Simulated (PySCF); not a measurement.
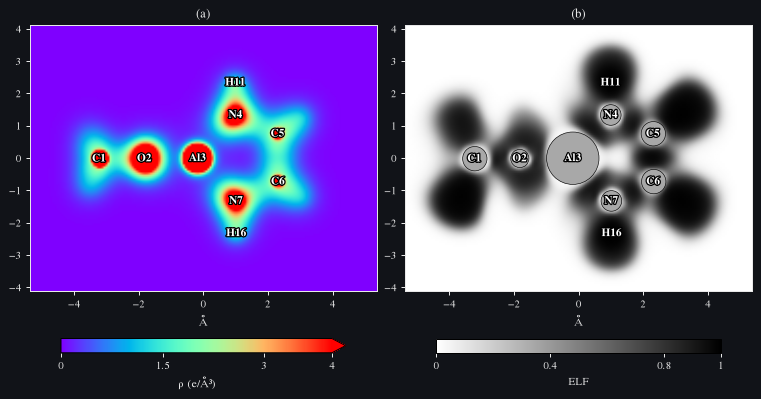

C3H9AlN2O. (a) total electron density; (b) ELF on the plane of atoms O2, Al3 and N7. Grey discs cover the atomic cores in the ELF map.

Geometry: GFN2-xTB.

Computed with B3LYP/def2-SVPD, SCF density, gas phase in PySCF.

Input

```
{"job": {"kind": "uv", "xc": "B3LYP", "basis": "def2-SVPD", "nstates": 8, "ntriplets": 3}, "charge": 0, "multiplicity": 1}
C      3.336452     0.032522     0.938433
O      1.994062     0.016937     0.568310
Al     0.415957     0.002310     0.128758
N     -0.397066    -0.585908    -1.342195
C     -1.781546    -0.141920    -1.279575
C     -2.195986     0.109007     0.185832
N     -1.053044     0.570280     0.960245
H      3.516423     0.826426     1.667939
H      3.613172    -0.925740     1.385884
H      3.966989     0.208984     0.062867
H     -0.136191    -0.920767    -2.256168
H     -1.921765     0.788298    -1.846643
H     -2.452617    -0.896610    -1.708437
H     -3.001684     0.854114     0.198273
H     -2.600143    -0.824586     0.600722
H     -1.310611     0.895596     1.878634
```

Command:

```sh
OMP_NUM_THREADS=1 python probes_run.py task.json out
```

What does the map show?

Answer. Atoms in the plane: C, O, Al, N and H. C–O (1.39 Å): ρ at the midpoint is about 2.1 e/Å³, with its minimum of 1.7 e/Å³ about 0.5 Å from C; the ELF peaks at about 0.90 between the atoms: a shared but strongly polarised pair. C–N (1.46 Å): ρ at the midpoint is about 1.9 e/Å³; the ELF peaks at about 0.90 between the atoms, as expected for a covalent bond. C–C (1.54 Å): ρ is about 1.6 e/Å³ halfway; the ELF peaks at about 0.95 between the atoms; a covalent bond. Al–O (1.64 Å): ρ at the midpoint is about 0.88 e/Å³; the ELF peaks at about 0.85 in the valence shell of O, 0.5 Å from its nucleus, and is about 0.30 at the midpoint. Al–N (1.78 Å): ρ is about 0.83 e/Å³ halfway; the ELF peaks at about 0.90 between the atoms; a polar covalent bond. The ELF also peaks beside O2, away from the bonds: lone-pair regions.

The TDDFT B3LYP/def2-SVPD run behind this (16 atoms in its input) took 74 s of wall time on one thread of Arm Neoverse N1, with a peak memory of 0.85 GiB. The host was shared with other jobs.
